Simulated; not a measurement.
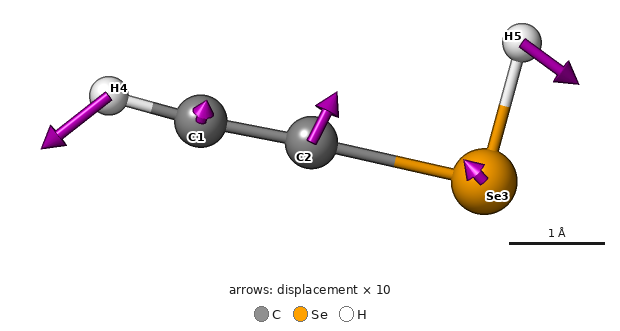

This is a relaxation of C2H2Se. The starting structure is drawn; purple arrows show the displacements, 10 times their true length. The two geometries are superimposed by the best rigid fit.

A ball-and-stick model, seen face on.

The run was meant to prepare an end point of a later path (hydrogen shift) calculation, from a guessed geometry; whether the relaxed structure still is that end point isn't judged here.

These are results of RKS PBE0-D4/def2-mTZVP, not measurements. (no spin polarisation; force threshold 0.02 eV/Å; at most 50 steps)

Which element moves most?

Answer. Hydrogen: up to 0.092 Å, against 0.061 Å for carbon.

Describe the change and its energy.

Answer. The atom that moves furthest after the best rigid fit is H4 (0.092 Å). Largest moves by element: H 0.092 Å, C 0.061 Å, Se 0.033 Å. Near-neighbour distances that change, for instance: C1–H4 1.008 → 1.065 Å, C2–Se3 1.870 → 1.828 Å, Se3–H5 1.521 → 1.479 Å, C1–C2 1.188 → 1.204 Å. Bond angles that change, for instance: C2–C1–H4 174.9° → 179.1°, C2–Se3–H5 92.1° → 94.7°, C1–C2–Se3 177.5° → 175.3°. Over 5 geometry steps the energy falls by 0.134 eV. Largest force component: 2.2 eV/Å at the start, 0.0032 eV/Å at the end. Cost: 41 s on 1 thread of Intel(R) Xeon(R) Processor @ 2.50GHz (Skylake/Cascade Lake), on a shared host, peak memory 0.16 GiB.
